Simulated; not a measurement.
```xyz
7
charge 1, multiplicity 1
C    -0.8396    0.3794   -0.4959
Si    1.2719   -0.2488    0.8023
Br    0.9182   -2.3153    1.2337
H    -0.5506    1.4172   -0.6501
H    -0.9852    0.1573    0.5762
H    -1.8159    0.1790   -0.9500
H    -0.1496   -0.3111   -1.0126
```

Describe the molecule in this file.

The species is CH₄BrSi⁺. Judged by distances it falls into 2 fragments: CH4, SiBr. This geometry has Cs symmetry. Coordination: 1 C tetrahedral.

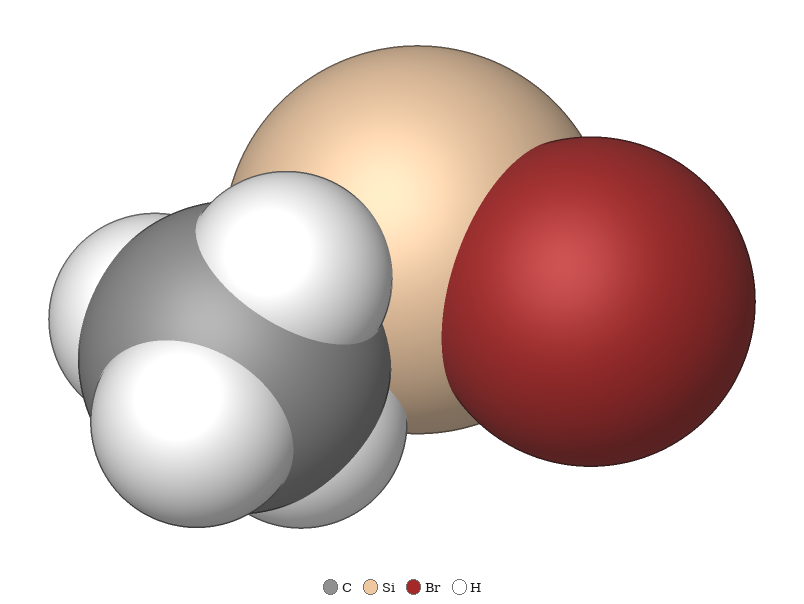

Figure made from data computed with an electronic-structure code.

The PBE0-D4/def2-TZVPP run behind this (7 atoms in its input) needed 2.2 s of wall time on 2 threads of Arm Neoverse V2. The host was shared, so the time is rough. The program was a development build.
